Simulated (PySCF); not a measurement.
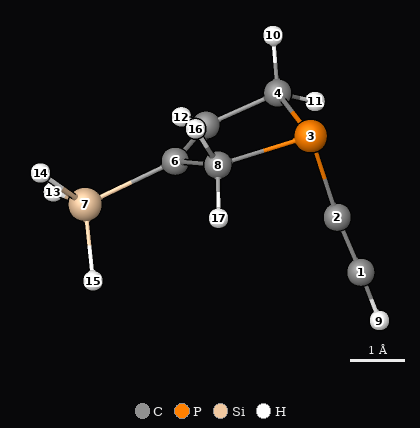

**Figure 1.** The structure (ball-and-stick view, seen at a tilt; atoms are numbered from 1 in the order of the input). Bond lengths as drawn: C–C 1.20 to 1.50 Å, C–H 1.05 to 1.10 Å, C–P 1.77 to 1.87 Å, C–Si 1.88 Å and H–Si 1.46 to 1.47 Å.

## Excited-state calculation of C$_{6}$H$_{9}$PSi

- system: C$_{6}$H$_{9}$PSi
- method: TDDFT PBE0/IGLO-II, vertical, gas phase, core orbitals frozen in the response (PySCF 2.14.0)

The geometry comes from this level: GFN2-xTB. It belongs to a series of runs on one base structure; here: PBE0/IGLO-II; 3 states.

The input:
```
{"job": {"kind": "uv", "xc": "PBE0", "basis": "IGLO-II", "nstates": 3, "ntriplets": 5, "tda": false}, "charge": 0, "multiplicity": 1}
C      2.986556    -0.588918    -0.901525
C      2.361670    -0.131503     0.018497
P      1.602657     0.523328     1.477225
C      0.603793     1.850310     0.613614
C     -0.574175     1.147509     0.012437
C     -0.832985    -0.087944     0.424064
Si    -2.266568    -1.162069    -0.138183
C      0.118028    -0.617639     1.462230
H      3.493780    -0.985681    -1.732530
H      0.274056     2.594457     1.348445
H      1.212889     2.370367    -0.129579
H     -1.179360     1.671228    -0.712126
H     -3.067378    -0.421361    -1.111533
H     -3.079693    -1.504281     1.033105
H     -1.736592    -2.391971    -0.732779
H     -0.356579    -0.610207     2.449658
H      0.432903    -1.643595     1.258534
```

The first line tells a small driver script what to run in PySCF; the rest is the geometry in Å.

Run as:
```bash
OMP_NUM_THREADS=1 python <driver script> task.json out
```

The program's output:
```
coarse grid: 15344 points
cycle   1  E = -864.2258233978  dE =  9.544e-01  |g| = 5.055e-01  |ddm| = 3.535e+00
cycle   2  E = -864.2082433181  dE =  1.758e-02  |g| = 5.369e-01  |ddm| = 8.581e-01
cycle   3  E = -864.2785794766  dE = -7.034e-02  |g| = 1.153e-01  |ddm| = 5.412e-01
cycle   4  E = -864.2806713735  dE = -2.092e-03  |g| = 6.948e-02  |ddm| = 1.195e-01
cycle   5  E = -864.2818091374  dE = -1.138e-03  |g| = 1.757e-02  |ddm| = 5.156e-02
cycle   6  E = -864.2818838441  dE = -7.471e-05  |g| = 5.262e-03  |ddm| = 1.701e-02
cycle   7  E = -864.2818903792  dE = -6.535e-06  |g| = 1.843e-03  |ddm| = 5.563e-03
final grid: 139448 points
cycle   8  E = -864.2956172288  dE = -7.185e-05  |g| = 8.721e-03  |ddm| = 3.341e-02
cycle   9  E = -864.2955979533  dE =  1.928e-05  |g| = 1.216e-02  |ddm| = 1.576e-02
cycle  10  E = -864.2956346815  dE = -3.673e-05  |g| = 1.962e-03  |ddm| = 1.042e-02
cycle  11  E = -864.2956355584  dE = -8.769e-07  |g| = 6.186e-04  |ddm| = 1.788e-03
cycle  12  E = -864.2956356444  dE = -8.602e-08  |g| = 2.419e-04  |ddm| = 5.633e-04
cycle  13  E = -864.2956356576  dE = -1.314e-08  |g| = 8.141e-05  |ddm| = 2.090e-04
cycle  14  E = -864.2956356591  dE = -1.534e-09  |g| = 2.151e-05  |ddm| = 7.740e-05
cycle  15  E = -864.2956356592  dE = -1.230e-10  |g| = 3.587e-06  |ddm| = 2.325e-05
```

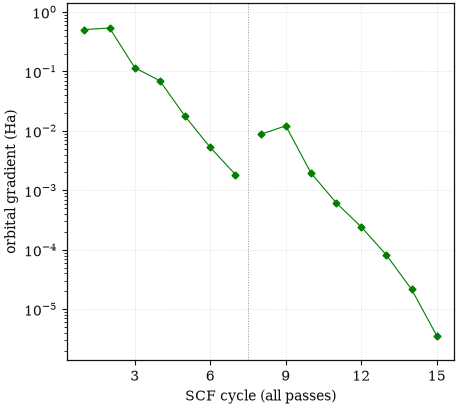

**Figure 2.** Convergence of the self-consistent field: orbital gradient against the SCF cycle. The dotted line marks the change from a coarse to the final integration grid. The first 7 cycles use a coarse grid, the final grid takes over at cycle 8, and the field converges after 15 cycles in all.

```
converged SCF energy = -864.2956356592

Static polarisability (au): isotropic 108.708, principal 93.723 109.019 123.382

Singlet excitations
state   eV       nm        f      main configurations
  1   5.1205    242.1   0.00391   H->L 0.91
  2   5.7966    213.9   0.00406   H->L+1 0.84
  3   5.9777    207.4   0.03249   H->L+2 0.64, H-2->L 0.24

Triplet excitations (Tamm-Dancoff, eV): 4.1102 4.5759 4.7685 5.1998 5.5946
```

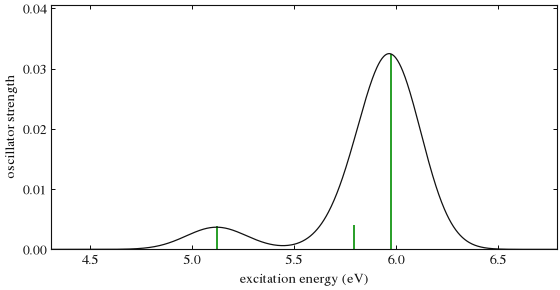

**Figure 3.** Computed excitations as sticks (degenerate states added up, dark ones marked on the axis), with a Gaussian envelope of 0.35 eV full width at half maximum, scaled to the tallest. Of the 3 states the lowest lies at 5.12 eV (f = 0.004); the strongest line is at 5.98 eV, or 207 nm (f = 0.032).

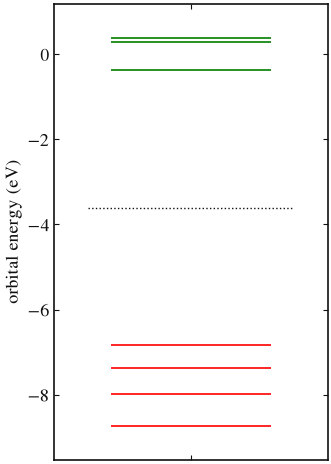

**Figure 4.** Orbital energies near the frontier; the dotted line parts filled from empty levels, and levels within 0.02 eV of each other stand side by side. Highest filled −6.83 eV, lowest empty −0.38 eV, 6.45 eV apart.

Summary:

```tsv
quantity	value
outcome	converged
total energy	−864.295636 hartree
HOMO	−6.83 eV
LUMO	−0.38 eV
dipole moment	0.97 D
mean polarisability	108.71 a.u.
lowest singlet excitation	5.12 eV
hardware	1 CPU thread, shared host
wall time	48 s
peak memory	1 GiB
```

Settings chosen away from the usual ones: PBE0/IGLO-II; 3 states.

Hardware: one thread of Intel Xeon Platinum 8488C. The machine was shared with other jobs.
